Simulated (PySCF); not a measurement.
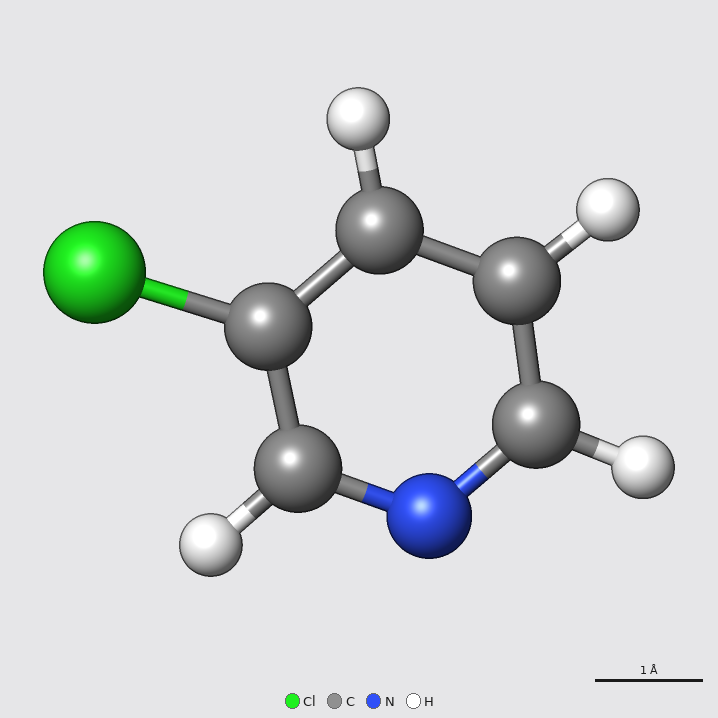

A ball-and-stick model of a molecule.

Which formula does it have?

C₅H₄ClN, 11 atoms: 5 carbon, 4 hydrogen, 1 chlorine and 1 nitrogen.

Write the SMILES.

Clc1cccnc1

More results for the same structure follow; atom numbers are the same in all pictures, views and colours differ. The geometry was computed by an optimisation with PBE0-D3(BJ)/def2-SVP. No frequency run is at hand to confirm it as a minimum.

**Geometry**

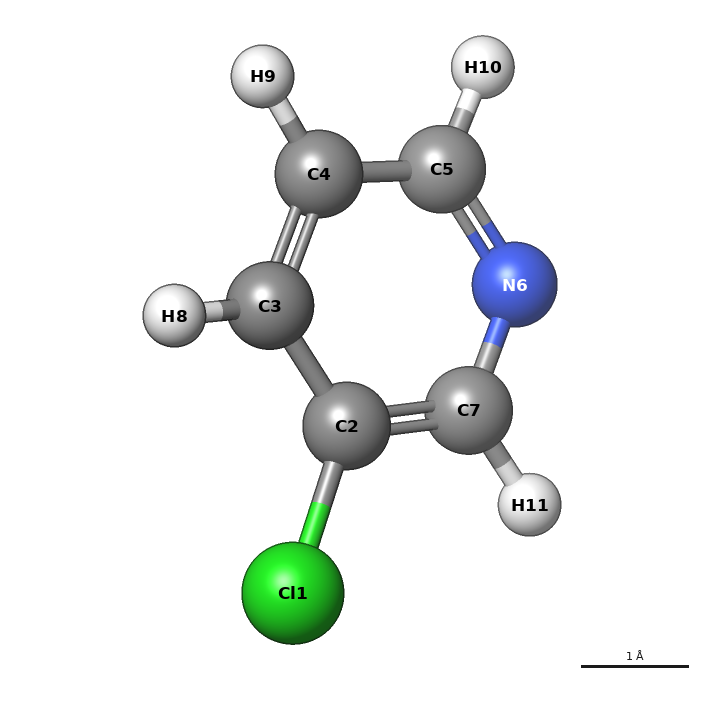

Numbered structure. No frequency run is at hand to confirm it as a minimum.

Which atoms are bonded, and how long are the bonds?

```
  bond  length (Å)     order
Cl1–C2       1.727    single
 C2–C3       1.392  aromatic
 C2–C7       1.398  aromatic
 C3–C4       1.392  aromatic
 C3–H8       1.092    single
 C4–C5       1.395  aromatic
 C4–H9       1.092    single
 C5–N6       1.330  aromatic
C5–H10       1.096    single
 N6–C7       1.327  aromatic
C7–H11       1.095    single
```

**NMR shielding**

The questions are on isotropic NMR shieldings of the C atoms. No frequency run is at hand to confirm it as a minimum. Method: GIAO PBE0/def2-TZVP NMR shielding, non-relativistic, gas phase (PySCF 2.14.0).

Which C atom is the most shielded (lowest chemical shift)?

C4 (58.4 ppm).

Which C atom is the least shielded (highest chemical shift)?

C7 (31.1 ppm).

How wide is the range of C shifts?

27.3 ppm.

List the isotropic NMR shieldings of the C atoms.

```
atom  σ (ppm)
  C2     42.9
  C3     45.5
  C4     58.4
  C5     34.3
  C7     31.1
```

**Ring current**

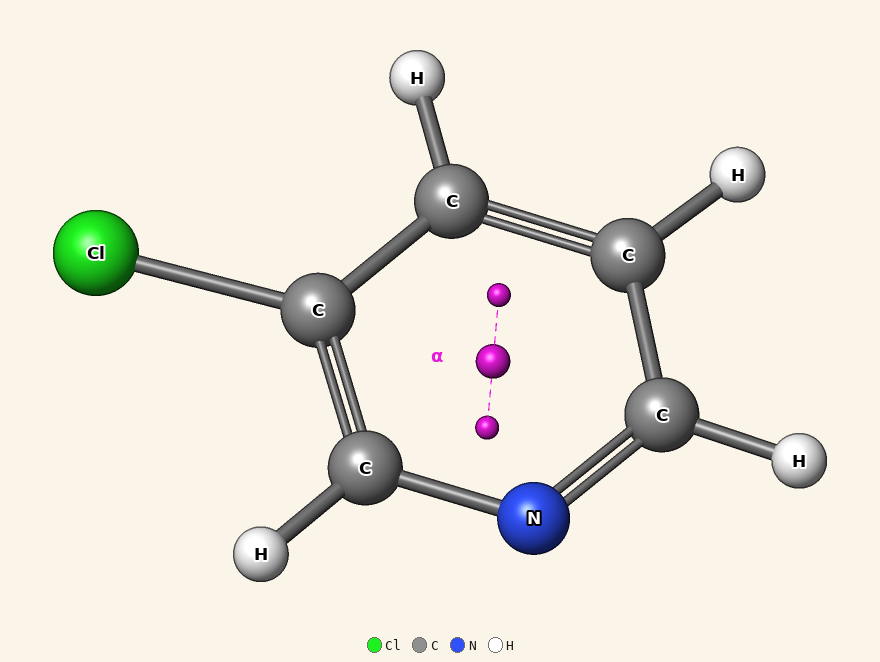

The small points mark where nucleus-independent chemical shifts (NICS) were computed: at the centre of each lettered ring and 1 Å above and below it. No frequency run is at hand to confirm it as a minimum. Method: GIAO PBE0/def2-SVP NMR shielding, non-relativistic, gas phase (PySCF 2.14.0).

Give NICS(0), NICS(1) and the out-of-plane component NICS(1)zz for each ring (means of the two sides).

```
ring  members  NICS(0)  NICS(1)  NICS(1)zz
   α      C5N     −8.2    −10.8      −27.5
```

Values in ppm.

What do the values say about the ring currents?

Ring α: diatropic, as in an aromatic ring. NICS is one index among several.

**Quadrupole coupling**

No frequency run is at hand to confirm it as a minimum. Electric field gradients from the ground-state density, PBE0/cc-pVDZ (PySCF 2.14.0), non-relativistic apart from any core potentials.

Give the largest field-gradient component, the quadrupole coupling constant and the asymmetry for 35Cl at Cl1 (Q = −81.7 mb), 14N at N6 (Q = 20.44 mb), 2H at H8 (Q = 2.86 mb), 2H at H9 (Q = 2.86 mb), 2H at H10 (Q = 2.86 mb), 2H at H11 (Q = 2.86 mb).

```tsv
atom	V_zz (a.u.)	e²qQ/h (MHz)	η
Cl1	3.456	−66.3	0.08
N6	−1.041	−5.00	0.30
H8	0.307	0.206	0.05
H9	0.309	0.208	0.06
H10	0.302	0.203	0.06
H11	0.300	0.202	0.06
```

Wall-clock times with 11 atoms in the input: PBE0/def2-SVP NMR shielding, 10 s; PBE0/cc-pVDZ NMR shielding, 12 s; PBE0-D3(BJ)/def2-SVP geometry optimisation, 27 s; PBE0/def2-TZVP NMR shielding, 31 s. They ran on one thread (processor not recorded). The times give a sense of scale, and aren't a controlled comparison.
